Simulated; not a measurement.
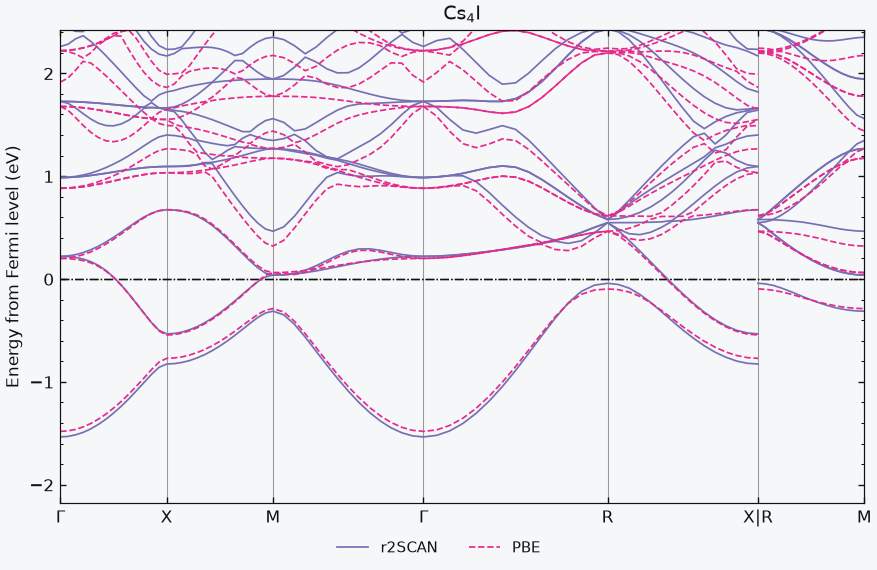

Band structures of Cs₄I, space group Pm-3m, 5 atoms in the cell, by two methods on the same cell. Each is counted from its own Fermi level.

Q: How do the methods compare?

A: Both give a metal. The 7 bands that come within 1 eV of the Fermi level differ by 0.06 eV on average and by 0.17 eV at most (between Γ and X).

Settings. r2SCAN: DFT r2SCAN, scalar-relativistic, plane waves, PAW, no spin polarisation, 6×6×6 k mesh, 500 eV cutoff. PBE: DFT PBE, scalar-relativistic, plane waves, PAW, no spin polarisation, 6×6×6 k mesh, 420 eV cutoff.

The structure is an invented one, so it need not be a known or stable phase.

Run times: of two timed runs behind this, the shorter took 2.1 min of wall time and the longer 4 min, on one thread of Intel Xeon Platinum 8375C (Ice Lake). Shared hosts; development build.
